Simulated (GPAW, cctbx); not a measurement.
# TiRh₃: does the functional change the density? PBE, LDA and SCAN

TiRh₃ in the cubic space group Pm3̄m; a = 3.855 Å. The same cell was run with PBE, LDA and SCAN in GPAW, and the bars show how far three structure factors of the conventional cell lie from those by PBE. The cell and the atoms were relaxed with PBE first. Core electrons are frozen as in free atoms, for SCAN as in those by PBE.

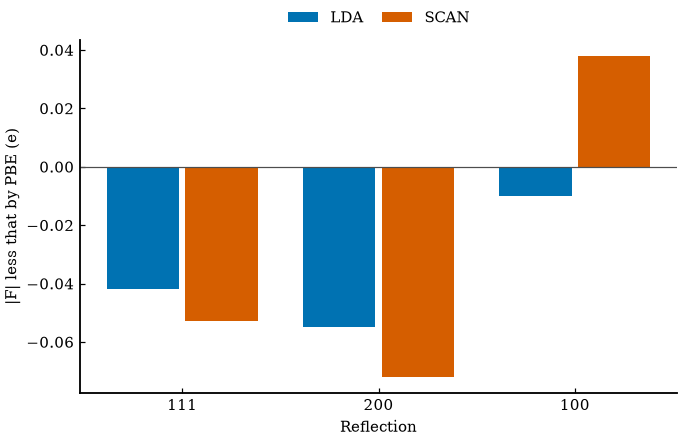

| functional | F(111) (e) | F(200) (e) | F(100) (e) |
| --- | --- | --- | --- |
| PBE | 118.462 | 111.848 | 21.740 |
| LDA | 118.420 | 111.793 | 21.730 |
| SCAN | 118.409 | 111.776 | 21.778 |

The largest difference is −0.072 e, by SCAN on 200. For comparison, bonding itself changes |F| of 200 by −0.593 e with PBE, so the choice of functional is a small correction to it. Whether TiRh₃ takes this structure at room conditions isn't tested here.

Unless a measurement is named, the values are calculated.

Wall times of the underlying runs (TiRh3), on shared hosts:

| program | run | level | atoms | k-mesh | cutoff | hardware | runs | wall time |
| --- | --- | --- | --- | --- | --- | --- | --- | --- |
| GPAW | SCF and density | PBE | 4 | 6×6×6 | 450 eV | 4 MPI ranks of Arm Neoverse N1 | 1 | 22 s |
| cctbx | structure factors | – | – | – | – | 1 thread of Arm Neoverse N1 | 3 | 0.44 to 0.52 s each |
| GPAW | SCF and density | LDA | 4 | 6×6×6 | 450 eV | 4 MPI ranks of Arm Neoverse N1 | 1 | 18 s |
| GPAW | SCF and density | SCAN | 4 | 6×6×6 | 450 eV | 4 MPI ranks of Arm Neoverse N1 | 1 | 35 s |

Each time is that of one step. Some steps read the files of earlier runs, which need not all be listed here.
